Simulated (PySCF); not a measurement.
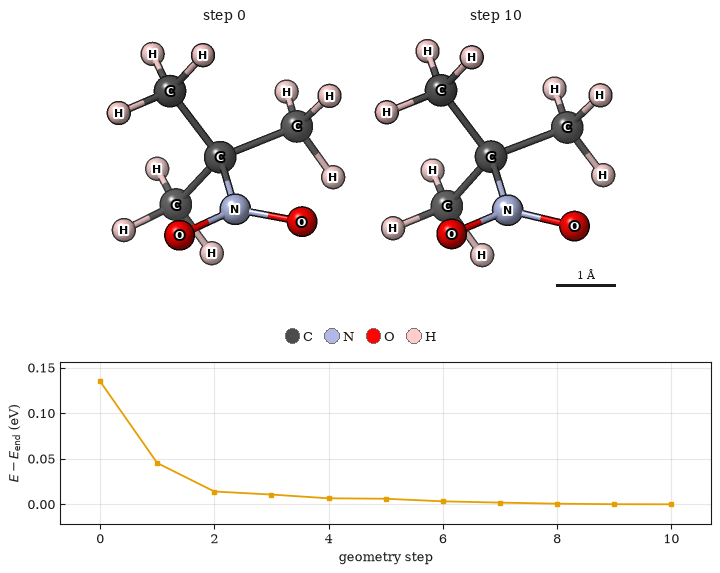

First and last geometry of a relaxation of C4H9NO2, with the history of the run. The picture is a ball-and-stick view, seen from a free direction.

The start comes from GFN2-xTB. Its atoms were then displaced at random by about 0.01 Å.

Theory: PBE0-D3(BJ)/def2-TZVP geometry optimisation, gas phase in PySCF 2.14.0, density-fitted response routines. 

### Read the history and describe the run.

It converged. After 10 geometry steps the energy has fallen by 0.135 eV. The atom that moves furthest after the best rigid fit is an O atom (0.090 Å). Largest moves by element: O 0.090 Å, H 0.085 Å, N 0.042 Å, C 0.040 Å. Among the contacts that change: C–N 1.493 → 1.535 Å, C–H 1.051 → 1.092 Å, C–H 1.124 → 1.089 Å, C–C 1.527 → 1.513 Å. Bond angles that change, for instance: H–C–H 112.3° → 108.5°, C–C–H 108.6° → 111.6°, C–C–H 108.6° → 110.8°.

Run time: the PBE0-D3(BJ)/def2-TZVP geometry optimisation behind this (16 atoms in its input) took 6.6 min (wall time) on one thread of Arm Neoverse V1, with a peak memory of 1.3 GiB. The host was shared with other jobs.
